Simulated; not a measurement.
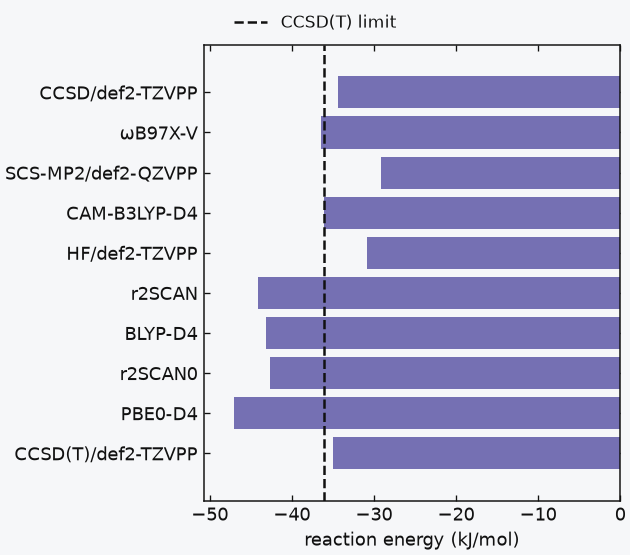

Electronic reaction energy of CH₆BGa ([BH2][GaH][CH3]) + SiH₄ ([SiH4]) → GaBSiH₆ ([BH2][GaH][SiH3]) + CH₄ (C) (SMILES in brackets) at several levels (functionals in def2-TZVPP unless a basis is named), isolated molecules at PBE0-D4 triple-zeta geometries, minima by their frequencies, no zero-point or thermal terms. The line is frozen-core CCSD(T) at the basis limit (MP2 extrapolated from triple and quadruple zeta, plus CCSD(T) less MP2 in a smaller set). No dispersion term is added to r2SCAN and r2SCAN0. The distance of CCSD/def2-TZVPP, SCS-MP2/def2-QZVPP and CCSD(T)/def2-TZVPP to the limit includes basis error.

> What range do the values span, the line included?

From −47.0 kJ/mol (PBE0-D4) to −29.2 kJ/mol (SCS-MP2/def2-QZVPP).

> Which level comes closest to the line (CCSD(T) limit), and which misses most?

Closest CAM-B3LYP-D4 (−36.1 kJ/mol), against −36.1 kJ/mol; farthest PBE0-D4 (−47.0 kJ/mol).

Caveats: no scalar relativity up to krypton; outer-core shells are correlated without core-valence functions, which makes the correlated values less sure.
